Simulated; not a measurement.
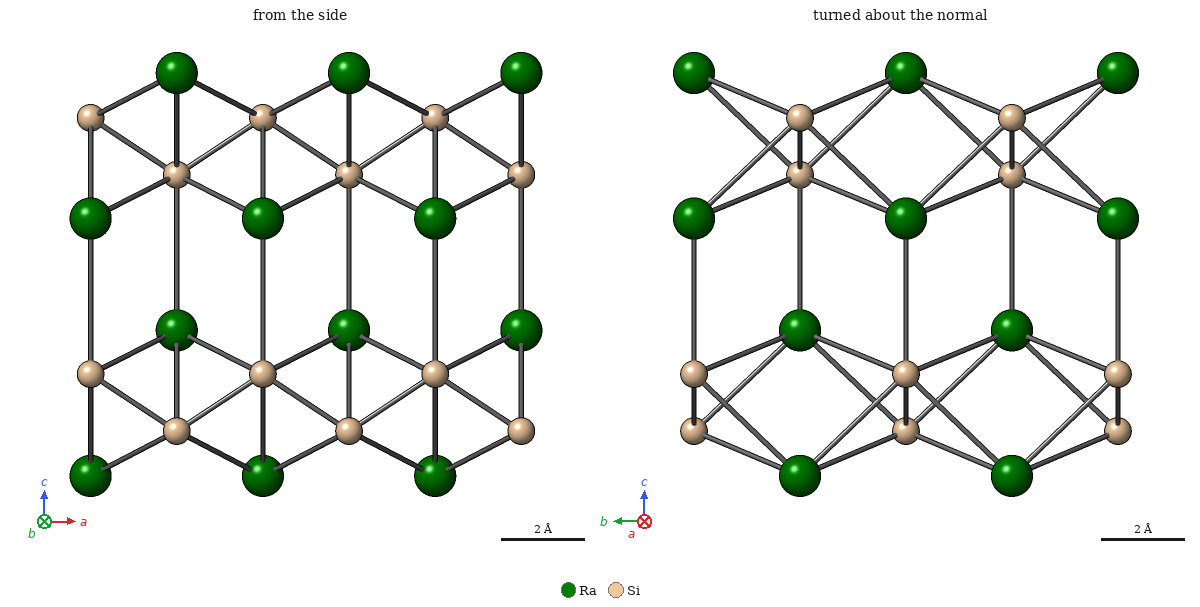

A ball-and-stick picture of a periodic slab, seen from the side and turned about the normal. The surface normal points up in side views; the vacuum is left out. 3×2 cells are drawn in the plane, with atoms at the edges repeated.

The cell holds 4 Ra, 4 Si. The slab was cut from bulk RaSi (Cmcm).

Question: With which atoms do the two faces end?

Answer: The top face ends in Ra, the bottom face in Ra. The two faces are alike.

Question: Estimate the thickness.

Answer: About 10 Å from the lowest to the highest atom.

Question: What layers make up the slab, from top to bottom?

Answer: Eight planes: Ra / Si / Si / Ra / Ra / Si / Si / Ra.

Question: Give the Miller indices of the face.

Answer: (0 1 0).

Level of theory and settings: unnamed code, DFT PBE, scalar-relativistic, plane waves, PAW, 600 eV cutoff, an 8×7×1 sampling of the Brillouin zone, Gaussian smearing of 0.1 eV, no spin polarisation.

Question: What work functions does the calculation give?

Answer: 1.72 eV on both faces.

It derives from a structure type filled with these elements by a generator (whether the compound takes this form wasn't checked); a slab was cut from it. The atoms were relaxed in a fixed cell with the program, DFT PBE, scalar-relativistic, plane waves, PAW.

Cost: the PBE relaxation behind this (8 atoms in its input) took 4 min of wall time on 2 threads of Arm Neoverse V1, with a peak memory of 2.1 GiB. The command was `dft run input.yaml --threads 2 --pin off --max-ram 5632MiB --backend cpu --events-out ev --progress --plain --runs-dir out`. The host was shared with other jobs. The program was a development build.
